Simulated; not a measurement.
# States layer by layer in Ca/Ni(111)

The density of states of Ca/Ni(111), projected onto the atoms of each layer (PBE, 6 × 6 k-points in the plane). Symbols along the top name the layers, the dashed line is the Fermi level. The brightest or darkest 1 % of values share one colour.

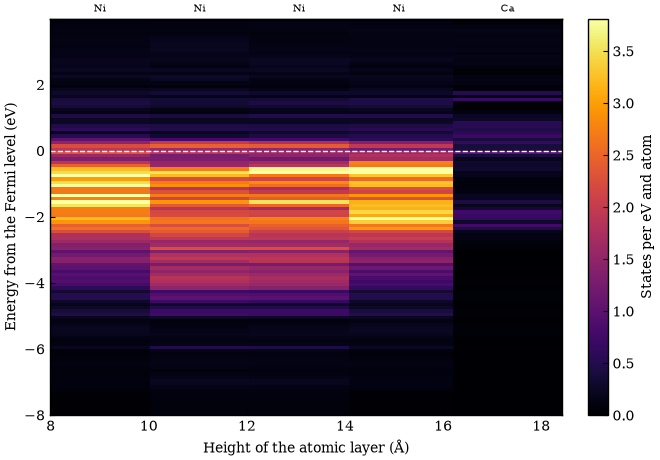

The filled Ca states in this window gather around −2.0 eV: 56 % of them lie within 0.75 eV of it. Within 1 eV of the Fermi level the Ni layers at 9.0 and 15.1 Å have the most states, 1.77 per eV and atom, and the Ca layer at 17.3 Å (one atom a cell, where full layers have four) the fewest, 0.40. There is one Ca atom to 21.5 Å² of surface. Ca sits on the upper face alone, in fcc hollows; whether it would rather sit elsewhere isn't told here. The lower face is bare.

Values given without a source come from calculations.

The run (relaxation of atoms and DOS, PBE, spin-polarised, CaNi16, 17 atoms, k-mesh 6×6×1, cutoff 420 eV) took 10 min on 4 threads of Arm Neoverse V1, shared host.
